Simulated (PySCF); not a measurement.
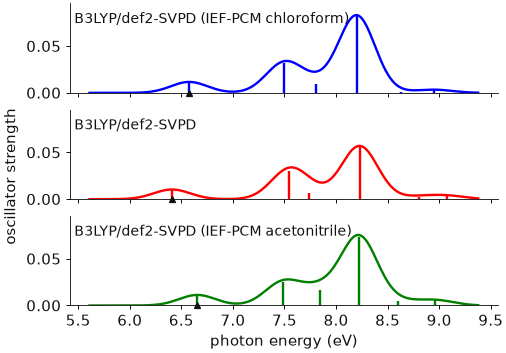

Vertical TDDFT spectra of C₂H₄F₃N (2,2,2-trifluoroethylamine), SMILES NCC(F)(F)F at one geometry and several levels (PySCF, at a PBE0-D3(BJ)/def2-SVP geometry (no frequency check)); sticks with Gaussians of 1/e half-width 0.25 eV, the triangle marks S1, which has the same leading orbital pair at all these levels. Only the lowest states were computed, so the high end is incomplete.

Question: Order the levels by their S1 energy.

Answer: From lowest to highest: B3LYP/def2-SVPD 6.41 eV, B3LYP/def2-SVPD (IEF-PCM chloroform) 6.58 eV, B3LYP/def2-SVPD (IEF-PCM acetonitrile) 6.65 eV; a spread of 0.25 eV.

Caveats, for all or some of the runs: core orbitals are frozen in the response; states above the negative HOMO energy depend on the basis.

Time and hardware: 3 timed runs behind this (TDDFT B3LYP/def2-SVPD; inputs of 10 atoms) needed 25 to 32 s of wall time each, on one thread of AMD EPYC 7571. The hosts were shared with other jobs, which can slow a run.
